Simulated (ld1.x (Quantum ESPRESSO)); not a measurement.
## Pseudopotential generation for At

- system: astatine (At, Z = 85), core [Xe] 4f14, reference valence 5d10 6s1.75 6p5.25, valence charge 17.
- method: ultrasoft potential, BLYP, scalar-relativistic, made with ld1.x (Quantum ESPRESSO) 7.5

### Input file
```
 &input
   title='At', zed=85., rel=1, dft='BLYP', iswitch=3,
   config='[Xe] 4f14 5d10 6s1.75 6p5.25',
   nld=3, rlderiv=2.00, eminld=-5.0, emaxld=5.0, deld=0.02
 /
 &inputp
   pseudotype=3, tm=.true., lloc=-2, rcloc=1.20,
   nlcc=.true.,
   file_pseudopw='At.UPF', file_wfcaegen='ae.wfc', file_wfcncgen='nc.wfc', file_beta='beta', file_chi='chi', file_wfcusgen='us.wfc'
 /
6
6S  1  0   1.75   0.00  1.30  1.35  0.0
6S  1  0   0.00  -0.90  1.30  1.35  0.0
6P  2  1   5.25   0.00  1.35  1.85  0.0
6P  2  1   0.00   3.85  1.35  1.85  0.0
5D  3  2  10.00   0.00  1.00  1.40  0.0
5D  3  2   0.00  -1.25  1.00  1.40  0.0
 &test
   configts(1)='5d10 6s1.75 6p5.25'
 /
```

Hardware: 1 CPU thread, shared host.

Command:
```bash
ld1.x < At.in > At.out
```

### Log
```
     Program LD1 v.7.5
     --------------------------- All-electron run ----------------------------

     At
     scalar relativistic calculation

     atomic number is 85.00
     dft =BLYP   lsd =0 sic =0 latt =0  beta=0.20 tr2=1.0E-14
     Exchange-correlation= BLYP
                           (   1   3   1   3   0   0   0)
     mesh =1285 r(mesh) = 100.21809 a.u. xmin = -7.00 dx = 0.01250
     1 Ry =  13.60569312 eV, c = 137.03599908

     n l     nl                  e(Ry)          e(Ha)          e(eV)
     1 0     1S 1( 2.00)     -7052.4695     -3526.2347    -95953.7358
     2 0     2S 1( 2.00)     -1278.5480      -639.2740    -17395.5318
     2 1     2P 1( 6.00)     -1087.0290      -543.5145    -14789.7826
     3 0     3S 1( 2.00)      -311.9469      -155.9734     -4244.2533
     3 1     3P 1( 6.00)      -257.6373      -128.8187     -3505.3345
     4 0     4S 1( 2.00)       -73.4655       -36.7328      -999.5494
     4 1     4P 1( 6.00)       -55.6874       -27.8437      -757.6660
     3 2     3D 1(10.00)      -204.8804      -102.4402     -2787.5403
     5 0     5S 1( 2.00)       -13.7278        -6.8639      -186.7766
     5 1     5P 1( 6.00)        -8.5997        -4.2998      -117.0048
     4 2     4D 1(10.00)       -35.9273       -17.9636      -488.8157
     4 3     4F 1(14.00)       -14.3081        -7.1541      -194.6721
     5 2     5D 1(10.00)        -2.9239        -1.4620       -39.7818
     6 0     6S 1( 1.75)        -1.4328        -0.7164       -19.4946
     6 1     6P 1( 5.25)        -0.4896        -0.2448        -6.6614

     final scf error:  5.7E-15 reached in  30 iterations

     Etot =  -45737.872311 Ry,  -22868.936156 Ha, -622295.454768 eV

     Ekin =   52292.554607 Ry,   26146.277304 Ha,  711476.450605 eV
     Encl = -114639.525414 Ry,  -57319.762707 Ha,-1559750.202553 eV
     Eh   =   17433.514973 Ry,    8716.757487 Ha,  237195.054779 eV
     Exc  =    -824.416478 Ry,    -412.208239 Ha,  -11216.757599 eV

     normalization and overlap integrals

     s(1S/1S) =  1.000000  <r> =   0.0153  <r2> =    0.0003  r(max) =   0.0093
     s(2S/2S) =  1.000000  <r> =   0.0643  <r2> =    0.0049  r(max) =   0.0541
     s(2P/2P) =  1.000000  <r> =   0.0588  <r2> =    0.0042  r(max) =   0.0454
     s(3S/3S) =  1.000000  <r> =   0.1659  <r2> =    0.0315  r(max) =   0.1526
     s(3P/3P) =  1.000000  <r> =   0.1685  <r2> =    0.0329  r(max) =   0.1545
     s(4S/4S) =  1.000000  <r> =   0.3632  <r2> =    0.1488  r(max) =   0.3438
     s(4P/4P) =  1.000000  <r> =   0.3885  <r2> =    0.1714  r(max) =   0.3614
     s(3D/3D) =  1.000000  <r> =   0.1528  <r2> =    0.0273  r(max) =   0.1249
     s(5S/5S) =  1.000000  <r> =   0.7882  <r2> =    0.6951  r(max) =   0.7370
     s(5P/5P) =  1.000000  <r> =   0.8948  <r2> =    0.9009  r(max) =   0.8145
     s(4D/4D) =  1.000000  <r> =   0.4064  <r2> =    0.1904  r(max) =   0.3706
     s(4F/4F) =  1.000000  <r> =   0.4178  <r2> =    0.2072  r(max) =   0.3270
     s(5D/5D) =  1.000000  <r> =   1.1225  <r2> =    1.4471  r(max) =   0.9703
     s(6S/6S) =  1.000000  <r> =   1.9456  <r2> =    4.2686  r(max) =   1.7029
     s(6P/6P) =  1.000000  <r> =   2.6314  <r2> =    7.9799  r(max) =   2.1594

     ------------------------ End of All-electron run ------------------------

     --------------------- Generating US pseudopotential ---------------------

      Generating local potential from pseudized AE potential:
      Matching radius rcloc =   1.2000
      Enforcing V''(0)=0 (lloc=-2)

      Local pseudo, rcloc= 1.200 Estimated cut-off energy=    22.06 Ry

      Computing core charge for nlcc:

       r > 0.78 : true rho core
       r < 0.78 : rho core = a sin(br)/r    a=  38.84  b=   3.12

      Integrated core pseudo-charge :  15.75

      Wfc   6S  rcut= 1.293  Using Troullier-Martins method
      Wfc-us  6S rcutus= 1.360  Estimated cut-off energy=    62.98 Ry

      Wfc   6S  rcut= 1.293  Using Troullier-Martins method
      Wfc-us  6S rcutus= 1.360  Estimated cut-off energy=    63.46 Ry

      Wfc   6P  rcut= 1.360  Using Troullier-Martins method
      Wfc-us  6P rcutus= 1.836  Estimated cut-off energy=    21.16 Ry

      Wfc   6P  rcut= 1.360  Using Troullier-Martins method
      Wfc-us  6P rcutus= 1.836  Estimated cut-off energy=    27.92 Ry

      Wfc   5D  rcut= 1.007  Using Troullier-Martins method
      Wfc-us  5D rcutus= 1.394  Estimated cut-off energy=    60.63 Ry

      Wfc   5D  rcut= 1.007  Using Troullier-Martins method
      Wfc-us  5D rcutus= 1.394  Estimated cut-off energy=    69.41 Ry

       Warning: n=1, l=0 expected 0 nodes, found 1
       Setting wfc to zero for this iteration
       (This warning will only be printed once per wavefunction)

       Zero norm: self consistency problem; state:  2 (l=  0, j=0.0)

     ------------------- End of pseudopotential generation -------------------

     --------------------------- All-electron run ----------------------------

     At
     scalar relativistic calculation

     atomic number is 85.00
     dft =BLYP   lsd =0 sic =0 latt =0  beta=0.20 tr2=1.0E-14
     Exchange-correlation= BLYP
                           (   1   3   1   3   0   0   0)
     mesh =1285 r(mesh) = 100.21809 a.u. xmin = -7.00 dx = 0.01250
     1 Ry =  13.60569312 eV, c = 137.03599908

     n l     nl                  e(Ry)          e(Ha)          e(eV)
     1 0     1S 1( 2.00)     -7052.4695     -3526.2347    -95953.7358
     2 0     2S 1( 2.00)     -1278.5480      -639.2740    -17395.5318
     2 1     2P 1( 6.00)     -1087.0290      -543.5145    -14789.7826
     3 0     3S 1( 2.00)      -311.9469      -155.9734     -4244.2533
     3 1     3P 1( 6.00)      -257.6373      -128.8187     -3505.3345
     4 0     4S 1( 2.00)       -73.4655       -36.7328      -999.5494
     4 1     4P 1( 6.00)       -55.6874       -27.8437      -757.6660
     3 2     3D 1(10.00)      -204.8804      -102.4402     -2787.5403
     5 0     5S 1( 2.00)       -13.7278        -6.8639      -186.7766
     5 1     5P 1( 6.00)        -8.5997        -4.2998      -117.0048
     4 2     4D 1(10.00)       -35.9273       -17.9636      -488.8157
     4 3     4F 1(14.00)       -14.3081        -7.1541      -194.6721
     5 2     5D 1(10.00)        -2.9239        -1.4620       -39.7818
     6 0     6S 1( 1.75)        -1.4328        -0.7164       -19.4946
     6 1     6P 1( 5.25)        -0.4896        -0.2448        -6.6614

     final scf error:  5.7E-15 reached in  30 iterations

     Etot =  -45737.872311 Ry,  -22868.936156 Ha, -622295.454768 eV

     Ekin =   52292.554607 Ry,   26146.277304 Ha,  711476.450605 eV
     Encl = -114639.525414 Ry,  -57319.762707 Ha,-1559750.202553 eV
     Eh   =   17433.514973 Ry,    8716.757487 Ha,  237195.054779 eV
     Exc  =    -824.416478 Ry,    -412.208239 Ha,  -11216.757599 eV

     normalization and overlap integrals

     s(1S/1S) =  1.000000  <r> =   0.0153  <r2> =    0.0003  r(max) =   0.0093
     s(2S/2S) =  1.000000  <r> =   0.0643  <r2> =    0.0049  r(max) =   0.0541
     s(2P/2P) =  1.000000  <r> =   0.0588  <r2> =    0.0042  r(max) =   0.0454
     s(3S/3S) =  1.000000  <r> =   0.1659  <r2> =    0.0315  r(max) =   0.1526
     s(3P/3P) =  1.000000  <r> =   0.1685  <r2> =    0.0329  r(max) =   0.1545
     s(4S/4S) =  1.000000  <r> =   0.3632  <r2> =    0.1488  r(max) =   0.3438
     s(4P/4P) =  1.000000  <r> =   0.3885  <r2> =    0.1714  r(max) =   0.3614
     s(3D/3D) =  1.000000  <r> =   0.1528  <r2> =    0.0273  r(max) =   0.1249
     s(5S/5S) =  1.000000  <r> =   0.7882  <r2> =    0.6951  r(max) =   0.7370
     s(5P/5P) =  1.000000  <r> =   0.8948  <r2> =    0.9009  r(max) =   0.8145
     s(4D/4D) =  1.000000  <r> =   0.4064  <r2> =    0.1904  r(max) =   0.3706
     s(4F/4F) =  1.000000  <r> =   0.4178  <r2> =    0.2072  r(max) =   0.3270
     s(5D/5D) =  1.000000  <r> =   1.1225  <r2> =    1.4471  r(max) =   0.9703
     s(6S/6S) =  1.000000  <r> =   1.9456  <r2> =    4.2686  r(max) =   1.7029
     s(6P/6P) =  1.000000  <r> =   2.6314  <r2> =    7.9799  r(max) =   2.1594

     ------------------------ End of All-electron run ------------------------

     Computing logarithmic derivative in   1.99096
       Zero norm: self consistency problem; state:  2 (l=  0, j=0.0)
       Zero norm: self consistency problem; state:  2 (l=  0, j=0.0)

       Warning: n=3, l=2 expected 0 nodes, found 1
       Setting wfc to zero for this iteration
       (This warning will only be printed once per wavefunction)

       Zero norm: self consistency problem; state:  1 (l=  2, j=0.0)
       Zero norm: self consistency problem; state:  2 (l=  0, j=0.0)
       Zero norm: self consistency problem; state:  2 (l=  0, j=0.0)

       Warning: n=2, l=1 expected 0 nodes, found 1
       Setting wfc to zero for this iteration
       (This warning will only be printed once per wavefunction)

       Zero norm: self consistency problem; state:  3 (l=  1, j=0.0)
       Zero norm: self consistency problem; state:  2 (l=  0, j=0.0)
       Zero norm: self consistency problem; state:  2 (l=  0, j=0.0)
       Zero norm: self consistency problem; state:  2 (l=  0, j=0.0)
       Zero norm: self consistency problem; state:  2 (l=  0, j=0.0)
       Zero norm: self consistency problem; state:  3 (l=  1, j=0.0)
       Zero norm: self consistency problem; state:  2 (l=  0, j=0.0)
       Zero norm: self consistency problem; state:  2 (l=  0, j=0.0)
       Zero norm: self consistency problem; state:  2 (l=  0, j=0.0)
       Zero norm: self consistency problem; state:  2 (l=  0, j=0.0)
       Zero norm: self consistency problem; state:  3 (l=  1, j=0.0)
       Zero norm: self consistency problem; state:  2 (l=  0, j=0.0)
       Zero norm: self consistency problem; state:  2 (l=  0, j=0.0)
       Zero norm: self consistency problem; state:  2 (l=  0, j=0.0)
       Zero norm: self consistency problem; state:  1 (l=  2, j=0.0)
       Zero norm: self consistency problem; state:  2 (l=  0, j=0.0)
       Zero norm: self consistency problem; state:  2 (l=  0, j=0.0)
       Zero norm: self consistency problem; state:  2 (l=  0, j=0.0)
       Zero norm: self consistency problem; state:  2 (l=  0, j=0.0)
       Zero norm: self consistency problem; state:  1 (l=  2, j=0.0)
       Zero norm: self consistency problem; state:  2 (l=  0, j=0.0)

 %%%%%%%%%%%%%%%%%%%%%%%%%%%%%%%%%%%%%%%%%%%%%%%%%%%%%%%%%%%%%%%%%%%%%%%%%%%%%%
     Error in routine chargeps (1):
     negative rho
 %%%%%%%%%%%%%%%%%%%%%%%%%%%%%%%%%%%%%%%%%%%%%%%%%%%%%%%%%%%%%%%%%%%%%%%%%%%%%%

     stopping ...
```

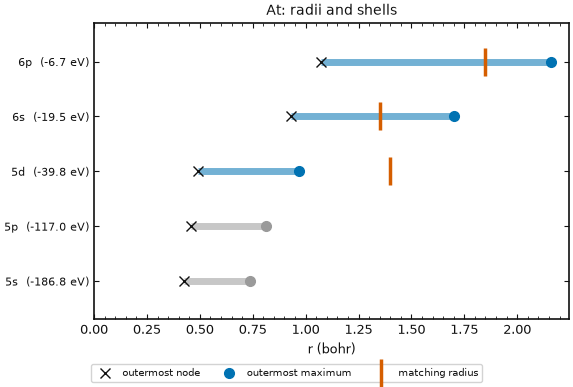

Outer shells of the all-electron reference atom: each bar runs from the outermost node (or the nucleus) to the outermost maximum of u(r); the tick is the radius chosen for the pseudo-wave. Shells without a tick have no pseudo-wave of their own. Levels, nodes and maxima are from ld1.x, scalar-relativistic.

- Radii against the shells: 5d: 1.40 bohr, outside the maximum; 6s: 1.35 bohr, between node and maximum; 6p: 1.85 bohr, between node and maximum.

### Outcome

```tsv
quantity	value
outcome	ended with an error
wall time	0.69 s
```

### Diagnosis

The generator stopped with the message “chargeps: negative rho”. In words: the spherical valence density built from the smooth waves and the augmentation charge turned negative at some radius.
